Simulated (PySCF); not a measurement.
# C₈H₁₀OSi: what the fields show

| atom | x (Å) | y (Å) | z (Å) |
| --- | --- | --- | --- |
| C | 3.0365 | -0.0564 | 0.0878 |
| C | 1.9662 | 0.0586 | 1.1472 |
| O | 2.2126 | 0.1655 | 2.3295 |
| C | 0.6033 | 0.0348 | 0.6259 |
| C | -0.6182 | 0.2034 | 1.1632 |
| C | -1.3419 | 0.0465 | -0.1442 |
| Si | -2.7104 | -1.2410 | -0.3296 |
| C | -1.4073 | 1.3427 | -0.9255 |
| C | -0.2132 | 1.1832 | -1.4862 |
| C | 0.0766 | -0.1209 | -0.7873 |
| H | 2.8992 | 0.7260 | -0.6555 |
| H | 2.9484 | -1.0182 | -0.4139 |
| H | 4.0215 | 0.0293 | 0.5380 |
| H | -0.9779 | 0.4256 | 2.1498 |
| H | -3.8883 | -0.7711 | 0.3997 |
| H | -2.2212 | -2.5055 | 0.2177 |
| H | -3.0003 | -1.3721 | -1.7576 |
| H | -2.1628 | 2.1046 | -0.9450 |
| H | 0.3864 | 1.7555 | -2.1697 |
| H | 0.3855 | -0.9797 | -1.3728 |

Geometry: GFN2-xTB.

The calculation used PBE0/pcSseg-1, SCF density, gas phase, non-relativistic in PySCF 2.14.0.

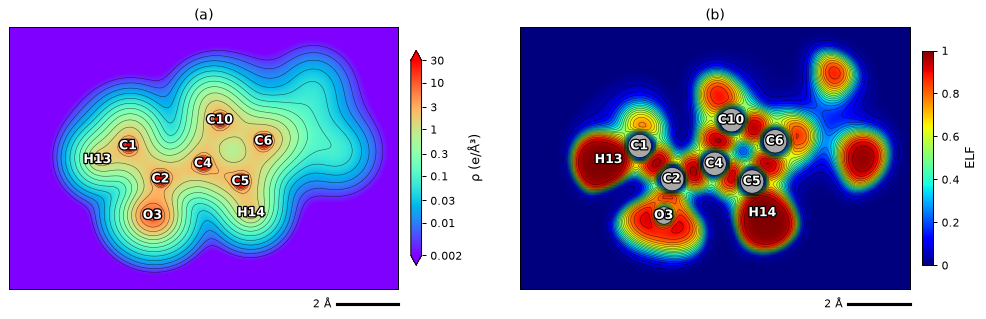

Figure 1. (a) total electron density; (b) electron localisation function on the plane of atoms C4, C5 and H14. Grey discs cover the atomic cores in the ELF map.

**What does the map show?**

Atoms in the plane: C, O and H. C–O (1.21 Å): the density is about 3.3 e/Å³ at the midpoint; the ELF peaks at about 0.85 between the atoms (a short, multiple covalent bond). C–C (1.35 Å): the density is about 2.2 e/Å³ at the midpoint; the ELF peaks at about 0.90 between the atoms (a multiple bond). C–H (1.09 Å): ρ at the midpoint is about 2 e/Å³; the ELF climbs to about 1 towards the hydrogen, as it does in any bond to H (a covalent bond by its length). C–C (1.46 Å): ρ is about 1.9 e/Å³ halfway; the ELF peaks at about 0.95 between the atoms: localised, covalent bonding. C–C (1.50 Å): ρ is about 1.7 e/Å³ halfway; the ELF peaks at about 0.95 between the atoms: a shared electron pair. The ELF also peaks beside O3, away from the bonds: lone-pair regions.

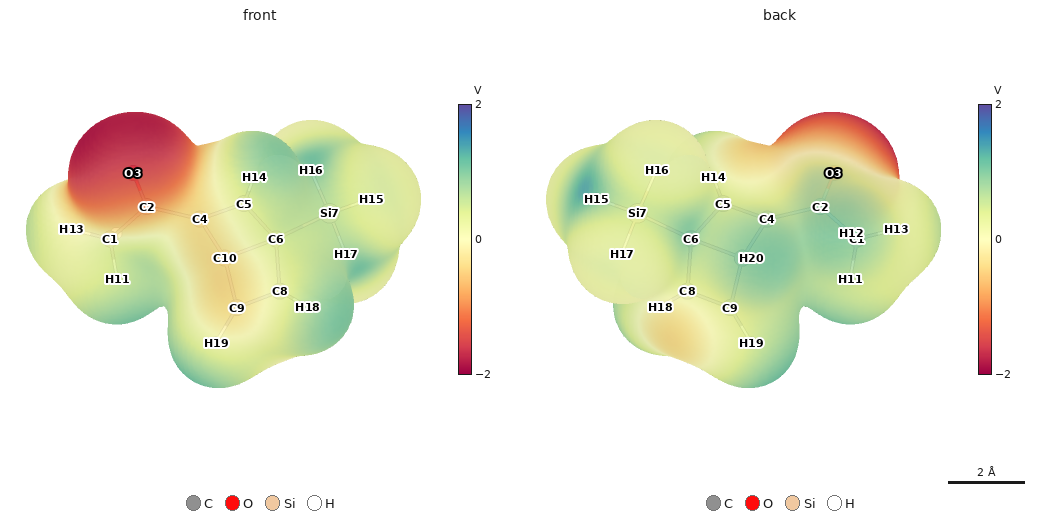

Figure 2. The electrostatic potential painted on the density surface at 0.002 e/bohr³, seen from the front and from behind; red is negative and blue positive.

**Describe the electrostatic potential map.**

The most negative region (about −1.9 V, or −44 kcal/mol for a unit charge) lies over O3, the most positive (about +1.3 V, or +30 kcal/mol for a unit charge) over Si7. O3 is a likely acceptor of a hydrogen bond.

**What dipole moment does the calculation give?**

Its dipole moment is 3.15 D.

Time and hardware: the PBE0/pcSseg-1 NMR shielding run behind this (20 atoms in its input) took 2 min on one thread of Arm Neoverse N1, with a peak memory of 1 GiB. The host was shared with other jobs.
